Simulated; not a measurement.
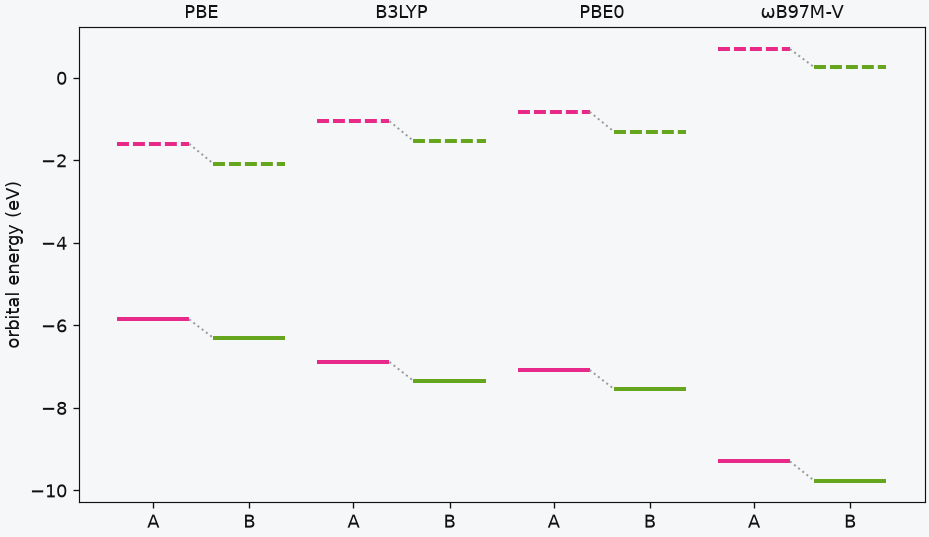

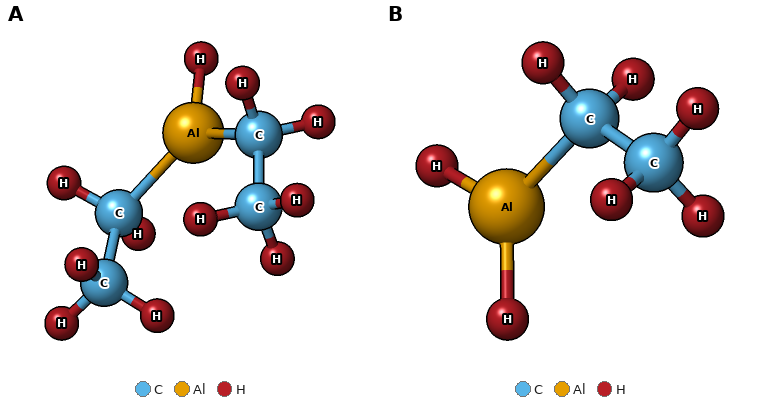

One change: A, C₄H₁₁Al (SMILES C[CH2][AlH][CH2]C), becomes B, C₂H₇Al (SMILES C[CH2][AlH2]). C₂H₅ on Al is replaced by H. HOMO (solid) and LUMO (dashed) computed in def2-TZVPP at PBE0-D4/def2-TZVP geometries, both minima by their frequencies, gas phase. Empty levels above zero depend strongly on the basis.

### What does the change do to HOMO and LUMO?

PBE: the HOMO falls by 0.45 eV, the LUMO falls by 0.48 eV, and the separation goes from 4.25 to 4.22 eV. B3LYP: the HOMO falls by 0.46 eV, the LUMO falls by 0.48 eV, and the separation goes from 5.84 to 5.81 eV. PBE0: the HOMO falls by 0.46 eV, the LUMO falls by 0.48 eV, and the separation goes from 6.26 to 6.24 eV. ωB97M-V: the HOMO falls by 0.46 eV, the LUMO falls by 0.44 eV, and the separation goes from 9.99 to 10.02 eV.

### Do the functionals agree on the effect?

They agree on the direction for both levels; the HOMO shift lies between −0.46 and −0.45 eV and the LUMO shift between −0.48 and −0.44 eV, while the separations themselves differ by up to 5.8 eV between functionals.

Caveats: one conformer of each flexible molecule.
